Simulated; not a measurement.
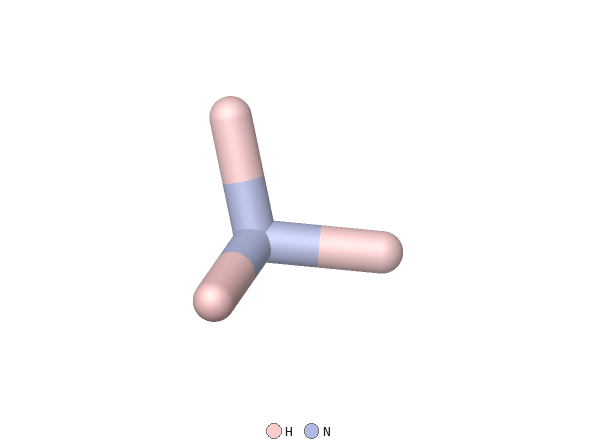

Computed geometry: PBE0-D4/def2-TZVP optimisation. Method: RKS PBE0-D4/def2-TZVP.

What is the harmonic zero-point energy?

Answer. 90.5 kJ/mol.

What is the dipole moment?

Answer. 1.69 D.

Run time: the PBE0-D4/def2-TZVP vibrational analysis behind this (4 atoms in its input) took 1.9 s (wall time) on 8 threads of Arm Neoverse V1. The host was shared, so the time is rough. The program was a development build.
